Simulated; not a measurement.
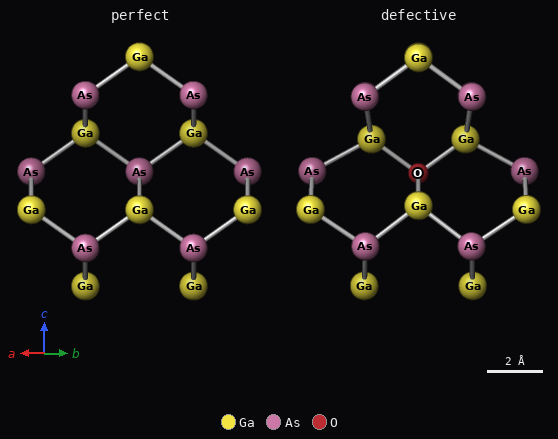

Left: perfect GaAs. Right: the same region with one point defect, after relaxing the atoms in a supercell of 64 sites. The picture is a ball-and-stick view of the atoms within 5.4 Å of one point, in a slice 4.2 Å thick across the line of sight, seen along [110].

Method: DFT, PBEsol, PAW, plane waves. Set-up: plane-wave cutoff 420 eV; k-point mesh 1 × 1 × 1; mesh shifted by (0.25, 0.25, 0.25); no spin polarisation. Fermi-Dirac smearing of 0.01 eV. A uniform background neutralises the charged cell. The axes drawn are those of the host's conventional cell.

What kind of defect was made?

An arsenic atom is replaced by oxygen.

The charge state of the cell is −1.

How does the lattice respond?

In the host the As atom has 4 Ga at 2.45 Å; the O atom ends with 4 Ga at 2.06 to 2.16 Å. Of the host's atoms, a gallium atom moves furthest from its site, by 0.35 Å. The O atom itself moves 0.12 Å from where it was put.

Limits of the set-up: the cell is charged, on a uniform background, and energies carry no finite-size correction.

The PBEsol relaxation behind this (64 atoms in its input) took 12 s (wall time) on one NVIDIA GB300 GPU, with 8 threads of Arm Neoverse V2. Command: `dft run in.yaml --threads 8 --pin off --max-ram 118750MiB --runs-dir r --events-out ev --progress --plain --backend cuda --devices 0,`. The machine was shared, and the program was a development build.
